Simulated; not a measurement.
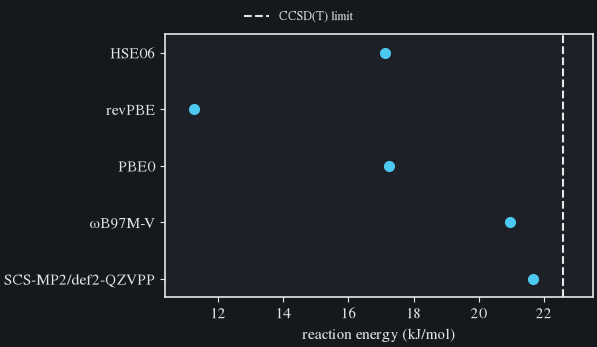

Electronic reaction energy of C₃H₁₀AlN (CC(C)[NH][AlH2]) + SiHSF₃ (F[Si](F)(F)S) → CH₃F₃SSi (CS[Si](F)(F)F) + C₂H₈AlN (CC[NH][AlH2]) (SMILES in brackets) at several levels (functionals in def2-TZVPP unless a basis is named), isolated molecules at PBE0-D4 triple-zeta geometries, minima by their frequencies, no zero-point or thermal terms. The line is frozen-core CCSD(T) at the basis limit (MP2 extrapolated from triple and quadruple zeta, plus CCSD(T) less MP2 in a smaller set). No dispersion term is added to HSE06, revPBE and PBE0. The distance of SCS-MP2/def2-QZVPP to the limit includes basis error.

Question: What do zero-point energy and temperature add?

Answer: Zero-point change 5.5 kJ/mol; at 298.15 K and 1 bar the CCSD(T) limit plus thermal terms gives an enthalpy of reaction of 28.8 and a free energy of 25.8 kJ/mol (harmonic PBE0-D4 modes, ideal gas).

Question: Which level comes closest to the line (CCSD(T) limit), and which misses most?

Answer: Closest SCS-MP2/def2-QZVPP (21.7 kJ/mol), against 22.6 kJ/mol; farthest revPBE (11.3 kJ/mol).

Known limits of this run: one conformer of each flexible molecule.
